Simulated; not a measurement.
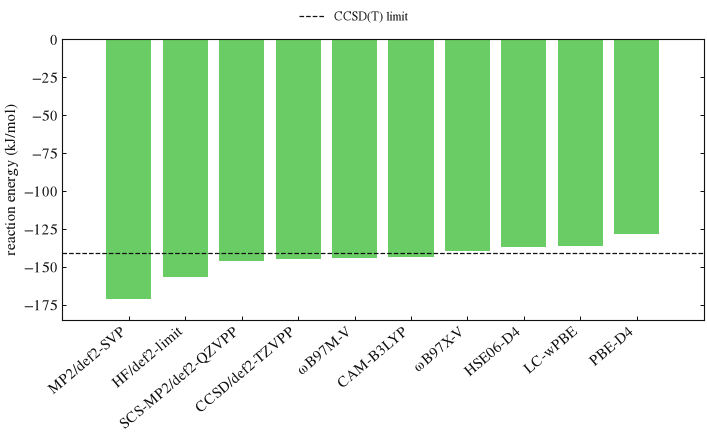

Electronic reaction energy of AlBH₂F₂ (F[B](F)[AlH2]) + SiNH₅ (N[SiH3]) → BSiNH₄F₂ (FB(F)N[SiH3]) + AlH₃ ([AlH3]) (SMILES in brackets) at several levels (functionals in def2-TZVPP unless a basis is named), isolated molecules at PBE0-D4 triple-zeta geometries, minima by their frequencies, no zero-point or thermal terms. The line is frozen-core CCSD(T) at the basis limit (MP2 extrapolated from triple and quadruple zeta, plus CCSD(T) less MP2 in a smaller set). No dispersion term is added to CAM-B3LYP and LC-wPBE. The distance of MP2/def2-SVP, SCS-MP2/def2-QZVPP and CCSD/def2-TZVPP to the limit includes basis error.

What range do the values span, the line included?

From −171.4 kJ/mol (MP2/def2-SVP) to −128.4 kJ/mol (PBE-D4).

Give the values.

```
             level  kJ/mol  less CCSD(T) limit
      MP2/def2-SVP  −171.4               −30.7
     HF/def2-limit  −157.0               −16.3
SCS-MP2/def2-QZVPP  −146.2                −5.5
   CCSD/def2-TZVPP  −145.2                −4.5
           ωB97M-V  −144.5                −3.8
         CAM-B3LYP  −143.9                −3.2
           ωB97X-V  −139.8                 0.9
          HSE06-D4  −137.2                 3.6
           LC-wPBE  −136.4                 4.4
            PBE-D4  −128.4                12.3
     CCSD(T) limit  −140.7                 0.0
```

Note: one conformer of each flexible molecule.
